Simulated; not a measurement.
# ZrGa3: single-point calculation

The run: single-point calculation of ZrGa3 (4 atoms in the cell). Method and program: DFT, r2SCAN, plane waves, PAW.

The structure was built on a prototype by a generator; it need not be a known phase.

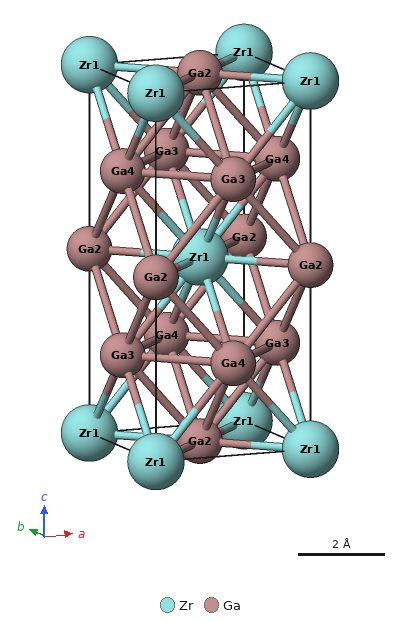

*The input geometry (ball-and-stick view of the cell 2 times as large as that of the calculation, set on its symmetry axes, seen slightly off an axis; atoms are numbered from 1 in the order of the input). An atom can appear more than once, as a periodic image.*

Near neighbours in the periodic cell (some may lie outside the picture): Zr has 12 Ga at 2.80 to 2.96 Å; Ga has 8 Ga at 2.80 to 2.96 Å and 4 Zr at 2.80 to 2.96 Å.

### The input
```yaml
crystal:
  lattice:
    - [-1.9767695439, 1.9767695439, 4.4031429762]
    - [1.9767695439, -1.9767695439, 4.4031429762]
    - [1.9767695439, 1.9767695439, -4.4031429762]
  atoms:
    - { symbol: Zr, position: [0.0, 0.0, 0.0] }
    - { symbol: Ga, position: [0.5, 0.5, 0.0] }
    - { symbol: Ga, position: [0.75, 0.25, 0.5] }
    - { symbol: Ga, position: [0.25, 0.75, 0.5] }
basis:
  ecutwfc: 500
  ecutrho_ratio: 4
kpoints:
  mp_grid: { grid: [12, 12, 12] }
hamiltonian:
  xc: r2scan
scf:
  occupations: { method: tetrahedron_uncorrected }
  algorithm: direct_min
output:
  forces: true
  stress: true
```

Run as:
```bash
dft run input.yaml --threads 4 --pin off --max-ram 9216MiB --backend cpu --events-out ev --progress --plain --runs-dir out
```

### What the program printed
```
Error: inconsistent input (scf.algorithm, scf.occupations.method): direct minimisation with tetrahedron occupations — the free energy that is minimised is that of smeared or fixed occupations, and a tetrahedron fill has neither; use a smearing scheme or fixed occupations, or the default algorithm without scf.convergence.dm_fallback
```

### What the run reported

- outcome: refused by the program
- space group (tolerance 0.01 Å): I4/mmm (139)
- hardware: 4 threads of Arm Neoverse V1, 24 GiB of memory available, shared host

### What went wrong

Settings chosen away from the usual ones: scf.algorithm = "direct_min", scf.occupations.width = null, scf.occupations.method = "tetrahedron_uncorrected". The program refused the input: “inconsistent input (scf.algorithm, scf.occupations.method): direct minimisation with tetrahedron occupations — the free energy that is minimised is that of smeared or fixed occupations, and a tetrahedron fill has neither; use a smearing scheme or fixed occupations, or the default algorithm without scf.convergence.dm_fallback”

Run time: the run behind this (4 atoms in its input) lasted 0.02 s of wall time on 4 threads of Arm Neoverse V1. The machine was shared, so the time is rough. The program was a development build.
